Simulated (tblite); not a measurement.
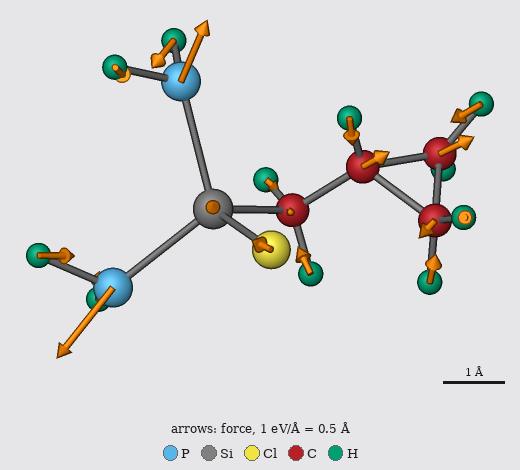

Starting geometry of C₄H₁₁ClP₂Si with the computed forces as orange arrows. The picture is a ball-and-stick view, seen at a tilt.

Method: tblite, GFN2-xTB geometry optimisation, gas phase. 

> Is this structure relaxed? If not, where do the atoms go?

It isn't relaxed: the largest force vector, on a P atom, is 3.02 eV/Å. The final displacements have little in common with the starting forces (cosine between the two patterns 0.27). Over 185 geometry steps the energy falls by 2.028 eV. The largest move after the best rigid fit is that of an H atom, 1.58 Å. By element the largest moves are H 1.58 Å, Cl 0.79 Å, C 0.62 Å, P 0.59 Å, Si 0.20 Å. Among the contacts that change: P–Si 2.167 → 2.278 Å, H–P 1.464 → 1.385 Å, P–Si 2.196 → 2.273 Å, Cl–Si 2.105 → 2.042 Å. Among the angles between lasting bonds that change: H–P–H 114.5° → 92.3°, Si–P–H 115.4° → 94.5°, Si–P–H 114.2° → 95.1°. Among other motions, torsion angles change about C–C by about 30°, C–Si by about 25°. Cost: 3.7 s on 1 thread of Arm Neoverse N1, on a shared host.
